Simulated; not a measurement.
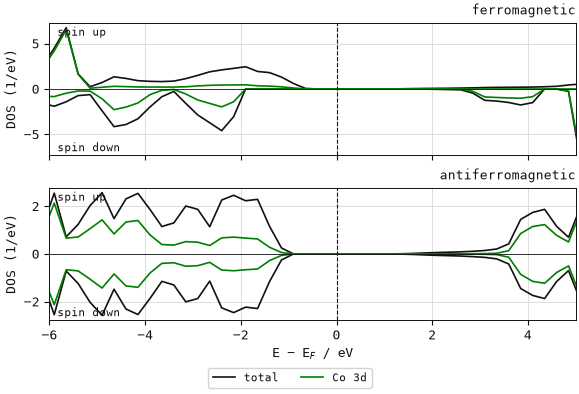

Spin-resolved densities of states of CoO, space group F-43m (No. 216), 4 atoms in the cell, a structure borrowed from another compound, in two magnetic states on the same cell (spin down negative; each from its own Fermi level). Computed with an electronic-structure code: DFT with r2SCAN, PAW plane waves, Ueff = 6.33 eV on Co d, spin-polarised, 7×7×5 k mesh, 500 eV cutoff, Fermi-Dirac smearing of 0.058 eV.

Question: How does the magnetic order change the electronic structure?

Answer: Ferromagnetic: net moment 6.0 μB, local moments 6.0 μB in all, gap 1.19 eV; antiferromagnetic: net moment 0.0 μB, local moments 5.7 μB in all, gap 2.01 eV.

Question: Which of these states is lowest in energy?

Answer: The antiferromagnetic one; the ferromagnetic state lies 22 meV an atom higher. Other orders weren't compared here.

The structure was built from a prototype or by substitution, so it need not be a known phase.

Time and hardware: of two timed runs behind this (inputs of 4 atoms), the shorter needed 31 s of wall time and the longer 42 s, on one thread (processor not recorded). The program was a development build.
